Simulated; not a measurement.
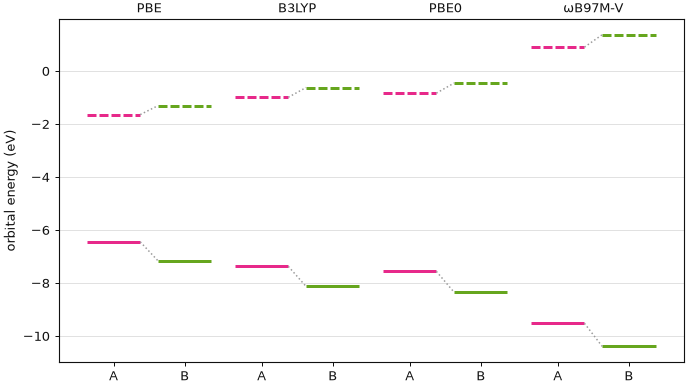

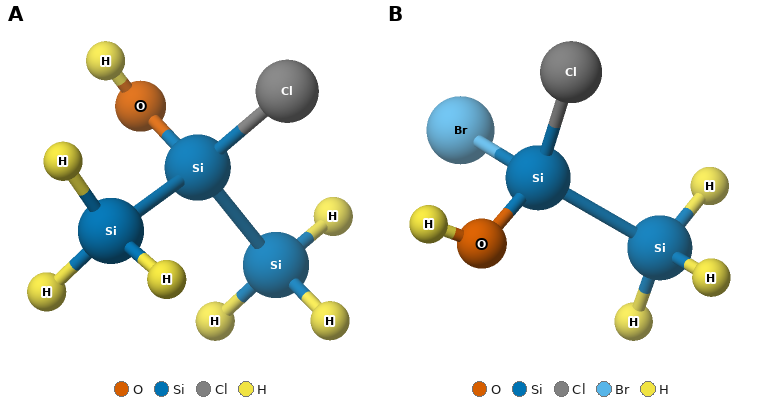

One change: A, Si₃H₇OCl (SMILES O[Si]([SiH3])([SiH3])Cl), becomes B, Si₂H₄OBrCl (SMILES O[Si@]([SiH3])(Cl)Br). SiH₃ on Si is replaced by Br. HOMO (solid) and LUMO (dashed) computed in def2-TZVPP at PBE0-D4/def2-TZVP geometries, both minima by their frequencies, gas phase. Empty levels above zero depend strongly on the basis.

### What does the change do to HOMO and LUMO?

PBE: the HOMO falls by 0.72 eV, the LUMO rises by 0.34 eV, and the separation goes from 4.80 to 5.86 eV. B3LYP: the HOMO falls by 0.76 eV, the LUMO rises by 0.37 eV, and the separation goes from 6.38 to 7.51 eV. PBE0: the HOMO falls by 0.79 eV, the LUMO rises by 0.38 eV, and the separation goes from 6.73 to 7.90 eV. ωB97M-V: the HOMO falls by 0.87 eV, the LUMO rises by 0.47 eV, and the separation goes from 10.42 to 11.76 eV.

### Do the functionals agree on the effect?

They agree on the direction for both levels; the HOMO shift lies between −0.87 and −0.72 eV and the LUMO shift between 0.34 and 0.47 eV, while the separations themselves differ by up to 5.9 eV between functionals.
